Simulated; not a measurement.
# CH6B2ClFSi: geometry relaxation (part 2 of 2)

The same run, continued: CH6B2ClFSi; RKS PBE-D4/STO-3G. It belongs to a series of runs on one base structure; here: end point B relaxed.

Geometry of the input (Å):
```
C  0.5648  -1.7241  0.1697
B  0.1303  -0.7477  -1.0719
Cl 0.1719  -1.4167  -2.8008
B  -0.2564  0.8464  -0.8407
F  -0.6688  1.6485  -1.9941
Si -0.4242  1.6171  0.9448
H  -0.3256  -1.7661  0.8465
H  0.8347  -2.6718  -0.2136
H  1.3792  -1.2234  0.7487
H  -1.4346  0.8216  1.6853
H  -0.9104  3.0313  0.8726
H  0.8449  1.5636  1.6567
```

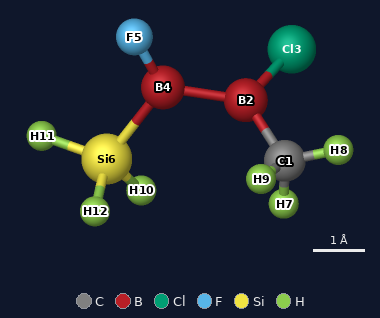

*The geometry at step 11 of the log (ball-and-stick view, seen at a tilt; atoms are numbered from 1 in the order of the input).*

## Trajectory as extended XYZ, continued
```
12
Properties=species:S:1:pos:R:3:forces:R:3 step=5 energy=-25293.98674
C     0.6510   -1.7281    0.0772   -0.0024  -0.0240   0.0234
B     0.0858   -0.7730   -1.0399   -0.0380   0.0037  -0.0938
Cl   -0.4087   -1.5203   -2.6136   -0.0177  -0.0006   0.1239
B    -0.1725    0.9032   -0.8640    0.0684  -0.1071   0.0105
F    -0.0348    1.6850   -1.9308    0.0032   0.0977  -0.0173
Si   -0.5788    1.6804    0.9268   -0.0077  -0.0144  -0.0018
H    -0.1561   -1.8872    0.8273    0.0162  -0.0102  -0.0271
H     0.9705   -2.7219   -0.2834   -0.0150   0.0007  -0.0039
H     1.4865   -1.2642    0.6361    0.0092   0.0349  -0.0158
H    -1.5214    0.8628    1.6810    0.0279   0.0164  -0.0375
H    -1.0841    3.0460    0.9028   -0.0177   0.0004  -0.0037
H     0.6684    1.6959    1.6841   -0.0264   0.0024   0.0431
12
Properties=species:S:1:pos:R:3:forces:R:3 step=6 energy=-25294.00464
C     0.6813   -1.7275    0.0654   -0.0317  -0.0044   0.0059
B     0.0788   -0.7730   -1.0339   -0.1760   0.0094  -0.2163
Cl   -0.5926   -1.5448   -2.5445    0.1206   0.1533   0.3827
B    -0.1136    0.9151   -0.8620    0.0472  -0.2357  -0.0743
F     0.0924    1.7021   -1.9136    0.0242   0.1086   0.0175
Si   -0.5905    1.6832    0.9189    0.0365   0.0098   0.0507
H    -0.1189   -1.9071    0.8200    0.0436  -0.0099  -0.0401
H     1.0024   -2.7141   -0.3120    0.0030  -0.0247  -0.0019
H     1.5184   -1.2613    0.6199   -0.0086   0.0184  -0.0357
H    -1.5516    0.8486    1.6291    0.0221   0.0094  -0.0355
H    -1.1219    3.0404    0.8780    0.0097  -0.0320  -0.0144
H     0.6215    1.7170    1.7377   -0.0906  -0.0021  -0.0388
12
Properties=species:S:1:pos:R:3:forces:R:3 step=7 energy=-25294.01693
C     0.7119   -1.7265    0.0539   -0.1207   0.0398  -0.0051
B     0.0572   -0.7725   -1.0188   -0.2563   0.0494  -0.4329
Cl   -0.7703   -1.5581   -2.4605    0.2882   0.2837   0.6176
B    -0.0642    0.9263   -0.8627    0.0569  -0.3371  -0.0572
F     0.2343    1.7223   -1.8859    0.0052   0.0308   0.0761
Si   -0.6076    1.6815    0.9097    0.0174   0.0277   0.0312
H    -0.0669   -1.9223    0.8278    0.0777  -0.0212  -0.0437
H     1.0269   -2.7067   -0.3442    0.0121  -0.0400  -0.0043
H     1.5618   -1.2573    0.5863   -0.0278   0.0049  -0.0551
H    -1.5945    0.8334    1.5699    0.0577   0.0373  -0.0365
H    -1.1524    3.0343    0.8456    0.0315  -0.0638   0.0040
H     0.5697    1.7242    1.7822   -0.1419  -0.0113  -0.0944
12
Properties=species:S:1:pos:R:3:forces:R:3 step=8 energy=-25294.03817
C     0.7357   -1.7265    0.0401   -0.0128   0.0190   0.0131
B     0.0628   -0.7646   -1.0146   -0.3915  -0.0031  -0.2481
Cl   -0.9019   -1.5490   -2.3642    0.3242   0.2750   0.4869
B    -0.0203    0.9296   -0.8606    0.0915  -0.2276  -0.1631
F     0.3368    1.7332   -1.8606   -0.0192  -0.0042   0.1390
Si   -0.6293    1.6780    0.8960    0.0276  -0.0242   0.0486
H    -0.0186   -1.9122    0.8409    0.0806  -0.0065  -0.0752
H     1.0242   -2.7131   -0.3662   -0.0088   0.0071   0.0060
H     1.6112   -1.2685    0.5408   -0.0421  -0.0218  -0.0498
H    -1.6340    0.8236    1.5198    0.0509   0.0351  -0.0401
H    -1.1762    3.0284    0.8216    0.0242  -0.0401  -0.0148
H     0.5156    1.7198    1.8102   -0.1246  -0.0087  -0.1024
12
Properties=species:S:1:pos:R:3:forces:R:3 step=9 energy=-25294.05522
C     0.7653   -1.7363    0.0228   -0.1481   0.0276   0.1959
B     0.0060   -0.7526   -0.9553    0.2155  -0.0894  -0.5248
Cl   -1.0453   -1.5105   -2.2433    0.1613   0.2070   0.4164
B     0.0425    0.9326   -0.8452   -0.2452  -0.0247  -0.1039
F     0.4791    1.7315   -1.8207   -0.0058  -0.2031   0.2543
Si   -0.6632    1.6832    0.8747    0.1230  -0.0111   0.0206
H     0.0742   -1.9451    0.8760    0.1525  -0.0289  -0.1047
H     1.0257   -2.7148   -0.4268   -0.0654   0.1041   0.0072
H     1.6785   -1.2871    0.4649   -0.1209  -0.0333  -0.0822
H    -1.6904    0.8220    1.4494    0.0373   0.0387  -0.0412
H    -1.2054    3.0314    0.7708   -0.0085   0.0037  -0.0010
H     0.4390    1.7245    1.8360   -0.0956   0.0095  -0.0367
12
Properties=species:S:1:pos:R:3:forces:R:3 step=10 energy=-25294.07650
C     0.7920   -1.7351    0.0055    0.0947   0.0392   0.1033
B     0.0350   -0.7446   -0.9704   -0.3538  -0.1654  -0.0177
Cl   -1.1790   -1.4846   -2.1065    0.1759   0.0808   0.1448
B     0.0426    0.9288   -0.8529    0.5369   0.1895  -0.1385
F     0.6032    1.7376   -1.7573   -0.2472  -0.1994   0.2092
Si   -0.6885    1.6757    0.8562   -0.1351  -0.0784  -0.0350
H     0.1287   -1.9286    0.8847    0.1184   0.0277  -0.1994
H     1.0171   -2.7214   -0.4488   -0.0520   0.1143   0.0391
H     1.7315   -1.3039    0.4113   -0.1421  -0.0720  -0.0809
H    -1.7347    0.8176    1.3958    0.0081   0.0385   0.0040
H    -1.2228    3.0247    0.7374   -0.0128   0.0296  -0.0072
H     0.3809    1.7127    1.8481    0.0091  -0.0043  -0.0218
12
Properties=species:S:1:pos:R:3:forces:R:3 step=11 energy=-25294.08494
C     0.7991   -1.7378    0.0005    0.0877   0.0193   0.1021
B     0.0334   -0.7415   -0.9596   -0.2861  -0.1164  -0.0147
Cl   -1.2093   -1.4662   -2.0693    0.1277   0.0492   0.0983
B     0.0612    0.9297   -0.8461    0.4387   0.1410  -0.1552
F     0.6305    1.7349   -1.7465   -0.2094  -0.1607   0.1909
Si   -0.6979    1.6743    0.8496   -0.0932  -0.0327  -0.0042
H     0.1489   -1.9339    0.8869    0.0845   0.0232  -0.1517
H     1.0112   -2.7222   -0.4613   -0.0352   0.0770   0.0185
H     1.7458   -1.3142    0.3937   -0.1050  -0.0537  -0.0648
H    -1.7457    0.8162    1.3844   -0.0003   0.0214  -0.0061
H    -1.2343    3.0215    0.7208   -0.0154   0.0309  -0.0063
H     0.3629    1.7180    1.8501    0.0061   0.0015  -0.0066
12
Properties=species:S:1:pos:R:3:forces:R:3 step=12 energy=-25294.10072
C     0.8307   -1.7612   -0.0234    0.0126  -0.0452   0.0652
B     0.0200   -0.7384   -0.9125   -0.0286  -0.0043  -0.0776
Cl   -1.3178   -1.4128   -1.9355    0.0917   0.0397   0.0850
B     0.1273    0.9278   -0.8102    0.0095   0.0623  -0.1210
F     0.7165    1.7212   -1.7017   -0.0378  -0.0921   0.0946
Si   -0.7245    1.6922    0.8338    0.0289   0.0075   0.0832
H     0.2353   -1.9754    0.8928    0.0370  -0.0027  -0.0528
H     0.9955   -2.7342   -0.5250   -0.0152   0.0329   0.0121
H     1.8062   -1.3643    0.3173   -0.0577  -0.0081  -0.0438
H    -1.7910    0.8287    1.3200    0.0022   0.0098   0.0055
H    -1.2740    3.0305    0.6565    0.0138  -0.0047  -0.0181
H     0.2818    1.7646    1.8911   -0.0562   0.0050  -0.0322
12
Properties=species:S:1:pos:R:3:forces:R:3 step=13 energy=-25294.10344
C     0.8439   -1.7719   -0.0360    0.0027  -0.0351   0.0409
B     0.0162   -0.7380   -0.8959    0.0476   0.0076  -0.0658
Cl   -1.3473   -1.3981   -1.8860    0.0055  -0.0002   0.0210
B     0.1383    0.9254   -0.7971   -0.0269  -0.0029  -0.0105
F     0.7519    1.7111   -1.6761   -0.0123  -0.0290   0.0392
Si   -0.7386    1.6984    0.8320    0.0329   0.0616   0.0510
H     0.2734   -1.9929    0.8929    0.0201  -0.0064  -0.0162
H     0.9888   -2.7402   -0.5519   -0.0096   0.0206   0.0065
H     1.8302   -1.3834    0.2792   -0.0297   0.0001  -0.0231
H    -1.8183    0.8477    1.3108    0.0008   0.0000  -0.0099
H    -1.2775    3.0373    0.6227    0.0091  -0.0187   0.0026
H     0.2450    1.7833    1.9089   -0.0401   0.0024  -0.0357
12
Properties=species:S:1:pos:R:3:forces:R:3 step=14 energy=-25294.10499
C     0.8582   -1.7867   -0.0490    0.0122  -0.0145  -0.0084
B     0.0193   -0.7411   -0.8847    0.0256  -0.0165   0.0131
Cl   -1.3715   -1.3891   -1.8420   -0.0132  -0.0056  -0.0148
B     0.1461    0.9211   -0.7794   -0.0421   0.0214   0.0159
F     0.7753    1.7031   -1.6496    0.0108  -0.0038   0.0039
Si   -0.7528    1.7123    0.8317    0.0182   0.0297   0.0097
H     0.3104   -2.0119    0.8917    0.0083   0.0008  -0.0050
H     0.9829   -2.7510   -0.5772   -0.0029   0.0110   0.0111
H     1.8549   -1.4068    0.2418   -0.0139  -0.0025  -0.0059
H    -1.8465    0.8723    1.2976    0.0024   0.0043  -0.0071
H    -1.2796    3.0520    0.5967    0.0111  -0.0265   0.0035
H     0.2092    1.8045    1.9256   -0.0164   0.0022  -0.0159
12
Properties=species:S:1:pos:R:3:forces:R:3 step=15 energy=-25294.10549
C     0.8679   -1.7975   -0.0581   -0.0047   0.0084  -0.0168
B     0.0156   -0.7462   -0.8741    0.0160  -0.0214  -0.0115
Cl   -1.3791   -1.3917   -1.8285   -0.0079  -0.0024  -0.0038
B     0.1412    0.9170   -0.7665    0.0022   0.0271   0.0606
F     0.7885    1.6937   -1.6286   -0.0031  -0.0122  -0.0137
Si   -0.7624    1.7251    0.8344   -0.0140   0.0015  -0.0336
H     0.3377   -2.0278    0.8913    0.0063   0.0040  -0.0015
H     0.9822   -2.7584   -0.5943   -0.0017   0.0052   0.0085
H     1.8699   -1.4193    0.2157   -0.0080  -0.0010   0.0014
H    -1.8685    0.8978    1.2939    0.0049   0.0074   0.0012
H    -1.2757    3.0665    0.5820    0.0065  -0.0156   0.0064
H     0.1886    1.8196    1.9360    0.0035  -0.0009   0.0027
12
Properties=species:S:1:pos:R:3:forces:R:3 step=16 energy=-25294.10567
C     0.8708   -1.8006   -0.0609   -0.0057   0.0105  -0.0200
B     0.0169   -0.7480   -0.8732    0.0065  -0.0197   0.0100
Cl   -1.3790   -1.3919   -1.8269   -0.0048   0.0003  -0.0063
B     0.1413    0.9156   -0.7610   -0.0090   0.0213   0.0322
F     0.7875    1.6910   -1.6252    0.0044  -0.0052  -0.0105
Si   -0.7653    1.7283    0.8351   -0.0107  -0.0089  -0.0229
H     0.3452   -2.0288    0.8914    0.0020   0.0055   0.0013
H     0.9807   -2.7622   -0.5963    0.0003  -0.0016   0.0042
H     1.8744   -1.4236    0.2076    0.0017  -0.0004   0.0038
H    -1.8756    0.9062    1.2935    0.0039   0.0041  -0.0016
H    -1.2728    3.0707    0.5795    0.0022  -0.0048   0.0012
H     0.1820    1.8221    1.9396    0.0090  -0.0011   0.0084
12
Properties=species:S:1:pos:R:3:forces:R:3 step=17 energy=-25294.10580
C     0.8730   -1.8019   -0.0631   -0.0070   0.0033  -0.0134
B     0.0167   -0.7498   -0.8725   -0.0018  -0.0072   0.0119
Cl   -1.3779   -1.3928   -1.8291    0.0031   0.0017  -0.0011
B     0.1397    0.9146   -0.7567   -0.0057   0.0074   0.0013
F     0.7869    1.6877   -1.6226    0.0030  -0.0011  -0.0020
Si   -0.7678    1.7303    0.8359   -0.0032  -0.0121  -0.0069
H     0.3530   -2.0244    0.8937   -0.0005   0.0048   0.0029
H     0.9775   -2.7661   -0.5946    0.0011  -0.0039   0.0012
H     1.8788   -1.4260    0.1985    0.0058   0.0008   0.0017
H    -1.8824    0.9129    1.2917    0.0013   0.0008  -0.0014
H    -1.2689    3.0744    0.5795   -0.0017   0.0062  -0.0010
H     0.1775    1.8199    1.9427    0.0055  -0.0007   0.0068
```

## Results in brief

- outcome: converged
- total energy: −25294.1058 eV
- mean-field energy: −25293.8259 eV
- largest force (length of the vector) at the end: 0.015 eV/Å
- hardware: 1 thread of an Arm (aarch64) CPU, shared host
- wall time: 57 s
- peak memory: 0.18 GiB
